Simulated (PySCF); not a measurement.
# Run report: WH4O4 (charge +2), single-point calculation

WH4O4, charge +2, multiplicity 2, set up with UKS r2SCAN, W def2-SVP with ECP60, O def2-SVP, H def2-SVP; non-relativistic Hamiltonian with a scalar-relativistic core potential; density fitting (PySCF 2.14.0).

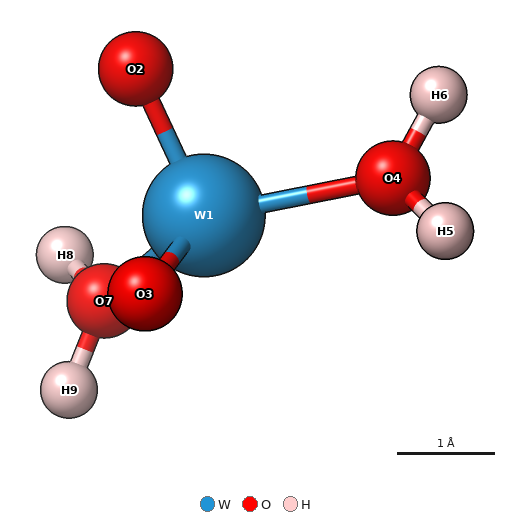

Figure 1. The structure as given in the input (ball-and-stick view, seen at a tilt; atoms are numbered from 1 in the order of the input). Sticks mark near contacts. Bond lengths as drawn: H–O 0.99 Å and O–W 1.67 to 2.07 Å.

### Input
```python
mol = gto.M(atom='''
W     -0.00000     0.00000    -0.38286
O      0.91429     0.95141     0.64552
O     -0.91429    -0.95141     0.64552
O      1.40036    -1.34313    -1.10782
H      1.26629    -2.31652    -1.21208
H      2.37050    -1.17256    -1.19302
O     -1.40036     1.34313    -1.10782
H     -1.26629     2.31652    -1.21208
H     -2.37050     1.17256    -1.19302''',
    basis={'W': 'def2-SVP', 'O': 'def2-SVP', 'H': 'def2-SVP'},
    ecp={'W': 'def2-SVP'},
    charge=2, spin=1)
mf = dft.UKS(mol, xc='R2SCAN')
mf.grids.atom_grid = (50, 194)  # f atoms: at least (60, 302), unpruned
mf = mf.density_fit()  # W def2-universal-JKFIT, O def2-universal-JKFIT, H def2-universal-JKFIT
mf.conv_tol = 1e-08; mf.max_cycle = 63
mf.kernel(dm0)
```

The script is an equivalent of the set-up of the self-consistent field. The run itself was carried out by a driver, which started from the orbitals of the step before it where there was one and computed the further properties.

Launch command:
```bash
OMP_NUM_THREADS=2 python <driver script>
```

### The program's output
```
RuntimeError: Electron number 48 and spin 1 are not consistent
Note mol.spin = 2S = Nalpha - Nbeta, not 2S+1
```

### Outcome

- outcome: refused by the program
- hardware: 2 threads of Arm Neoverse V1, 24 GiB of memory available, shared host

### What went wrong

Some settings of this run were drawn to be unusual or wrong. The program refused the input: “Electron number 48 and spin 1 are not consistent Note mol.spin = 2S = Nalpha - Nbeta, not 2S+1”
